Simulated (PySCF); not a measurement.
## C8H4Cl: EPR calculation

System: C8H4Cl, multiplicity 2, SMILES C#Cc1c[c]cc(Cl)c1.
Method: UKS B3LYP, pcH-1 on C Cl H, non-relativistic, mean-field spin-orbit, GIAO (PySCF 2.14.0).

It belongs to a series of runs on one base structure; here: H removed from aryl C.

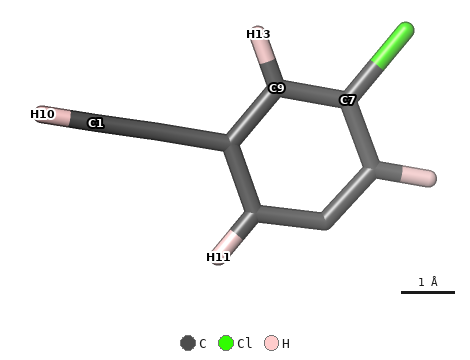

Figure 1. The structure (stick view, seen at a tilt; atoms are numbered from 1 in the order of the input).

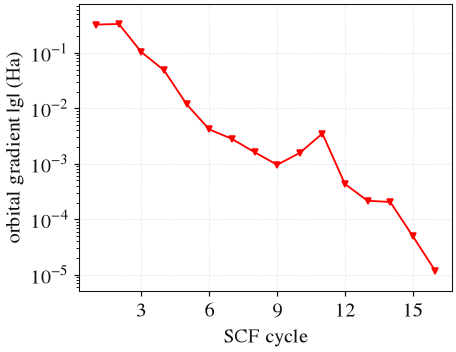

Figure 2. Convergence of the self-consistent field: orbital gradient |g| against the SCF cycle. All cycles printed in the log are drawn one after another.

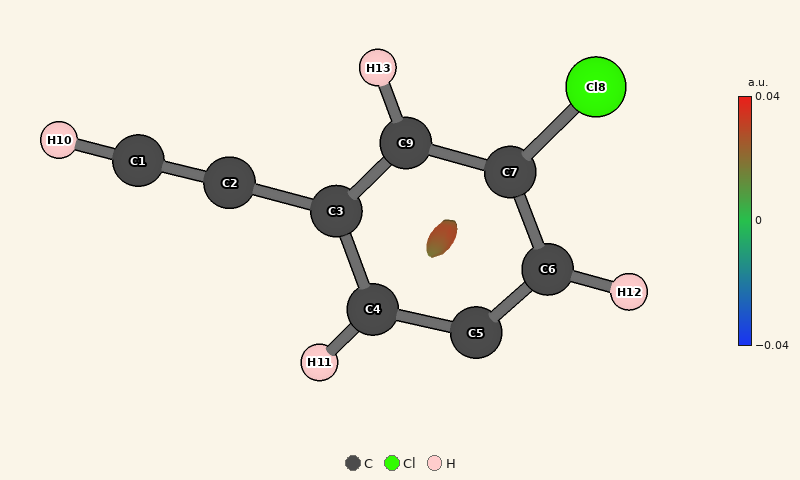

Figure 3. Non-covalent interaction (NCI) plot: the surface where the reduced density gradient is 0.5, for densities under 0.05 a.u., coloured by sign(λ₂)ρ; seen at a tilt.

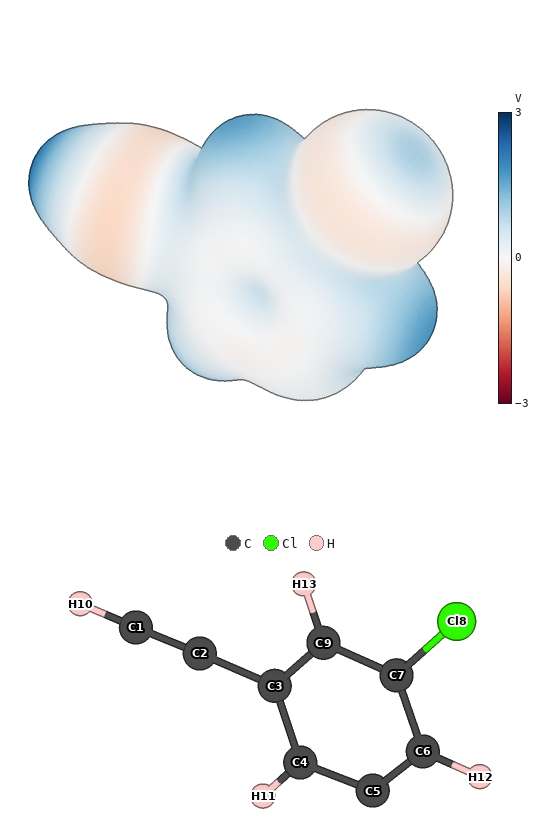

Figure 4. The electrostatic potential painted on the density surface at 0.004 e/bohr³, seen at a tilt; red is negative and blue positive. The bare structure is drawn below in the same view.

The input and output of the run follow.

**The input**
```
{"job": {"kind": "epr", "basis": "pcH-1"}, "charge": 0, "multiplicity": 2}
C      3.193659    -0.413151    -0.159305
C      2.012387    -0.206651    -0.091840
C      0.629239     0.069371    -0.007934
C      0.199690     1.389619     0.221818
C     -1.141178     1.594391     0.294993
C     -2.106400     0.640935     0.166469
C     -1.662265    -0.662978    -0.063710
Cl    -2.823775    -1.934178    -0.241929
C     -0.311404    -0.948373    -0.150731
H      4.222187    -0.610281    -0.222028
H      0.923035     2.182037     0.330584
H     -3.159865     0.859358     0.235604
H      0.020300    -1.959613    -0.329719
```

The first line tells a small driver script what to run in PySCF; the rest is the geometry in Å.

Launch command:
```bash
OMP_NUM_THREADS=1 python <driver script> task.json out
```

**Output**
```
UKS, coarse grid
  cycle   1  E = -767.27574499  |g| = 3.23e-01
  cycle   2  E = -767.27105024  |g| = 3.32e-01
  cycle   3  E = -767.31948154  |g| = 1.03e-01
  cycle   4  E = -767.32403039  |g| = 4.84e-02
  cycle   5  E = -767.32525357  |g| = 1.18e-02
  cycle   6  E = -767.32532947  |g| = 4.17e-03
  cycle   7  E = -767.32534399  |g| = 2.81e-03
  cycle   8  E = -767.32534975  |g| = 1.62e-03
  cycle   9  E = -767.32535407  |g| = 9.58e-04
UKS, final grid
  cycle   1  E = -767.32536491  |g| = 1.57e-03
  cycle   2  E = -767.32536035  |g| = 3.51e-03
  cycle   3  E = -767.32536659  |g| = 4.32e-04
  cycle   4  E = -767.32536675  |g| = 2.15e-04
  cycle   5  E = -767.32536695  |g| = 2.05e-04
  cycle   6  E = -767.32536700  |g| = 4.95e-05
  cycle   7  E = -767.32536700  |g| = 1.16e-05
E = -767.32536700 Eh   <S^2> = 0.7571 (exact 0.7500)
g shifts (ppm)      1          2          3
  rmc          -168       -168       -168
  gc             30         14        -30
  oz_so        -371        271       1393
  total        -509        117       1195
hyperfine (MHz)  atom isotope    a_iso     a_fc   dipolar eigenvalues
    0   13C       3.35       3.35     -1.12      0.31      0.81
    1   13C       8.61       8.61     -1.33     -1.32      2.65
    2   13C      62.59      62.59     -6.10     -1.90      7.99
    3   13C      15.29      15.29    -13.89     -1.68     15.57
    4   13C     408.78     408.90    -79.19    -62.69    141.88
    5   13C      17.55      17.58    -13.41     -1.64     15.05
    6   13C      74.11      74.09     -5.46     -0.91      6.37
    7  35Cl       2.55       2.47     -3.65     -1.89      5.54
    8   13C      -7.62      -7.63     -6.34      2.28      4.06
    9    1H      -1.13      -1.13     -0.76     -0.66      1.43
   10    1H      57.81      57.82     -6.70     -5.66     12.36
   11    1H      60.92      60.93     -6.69     -5.59     12.29
   12    1H       3.75       3.75     -1.49      0.34      1.14
```

**Key numbers**

```json
{"quantity": "outcome", "value": "converged"}
{"quantity": "total energy", "value": "−767.325367 hartree"}
{"quantity": "⟨S²⟩", "value": "0.757"}
{"quantity": "isotropic g", "value": "2.0026"}
{"quantity": "hardware", "value": "1 CPU thread, shared host"}
{"quantity": "wall time", "value": "48 s"}
{"quantity": "peak memory", "value": "1.1 GiB"}
```

Hardware: one thread of AMD EPYC 9R45. The machine was shared with other jobs.
